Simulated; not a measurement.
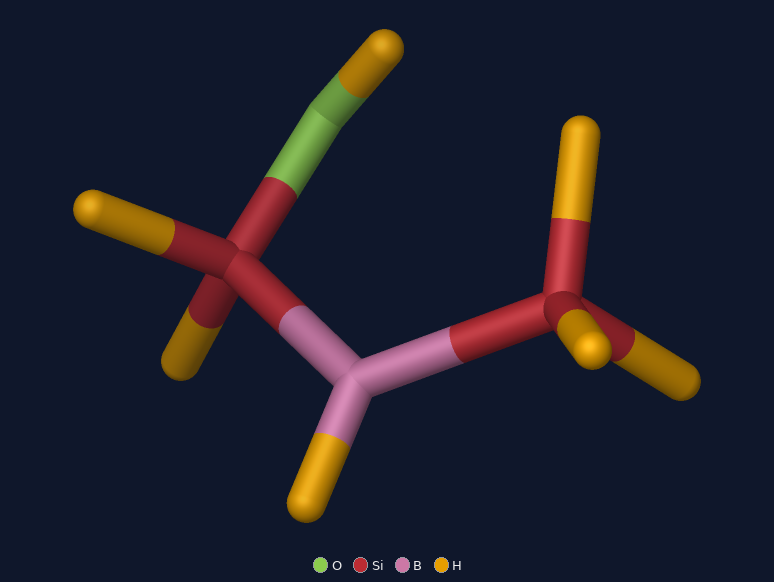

The structure as it stands in the input.

Input file:

```yaml
crystal:
  periodic: [false, false, false]
  atoms:
    - {symbol: O, position_ang: [-1.645298, 1.489734, 0.288148]}
    - {symbol: Si, position_ang: [-0.375621, 1.034304, 1.245784]}
    - {symbol: B, position_ang: [0.703827, -0.500334, 0.550321]}
    - {symbol: Si, position_ang: [0.509301, -1.219356, -1.311708]}
    - {symbol: H, position_ang: [-1.482530, 1.556126, -0.653892]}
    - {symbol: H, position_ang: [-0.975937, 0.764814, 2.577683]}
    - {symbol: H, position_ang: [0.617786, 2.147609, 1.400592]}
    - {symbol: H, position_ang: [1.498799, -1.010770, 1.287030]}
    - {symbol: H, position_ang: [-0.077232, -0.225829, -2.257542]}
    - {symbol: H, position_ang: [1.761423, -1.750422, -1.915045]}
    - {symbol: H, position_ang: [-0.469117, -2.342876, -1.190671]}
basis:
  gaussian: {orbitals: def2-SVP}
hamiltonian: {xc: {name: r2SCAN}}
correlation: {method: rpa}
md: {timestep: 1 fs, n_steps: 20, ensemble: nvt_nose_hoover, temperature: 500, initial_velocities: maxwell_boltzmann, seed: 936}
```

It was started with:

```sh
dft run in.yaml --threads 2 --pin off --events-out ev --progress --plain --max-ram 4352MiB
```

Result:

```
Error: forces are implemented only for Hartree–Fock and Kohn–Sham states of molecules, for MP2, coupled cluster and FCI on these and for active spaces without a correction or with SC-NEVPT2: ask for no forces
```

The program refused the input.

Time and hardware: the run behind this (11 atoms in its input) lasted 0.12 s of wall time on 2 threads of AMD EPYC. The host was shared with other jobs. The program was a development build.
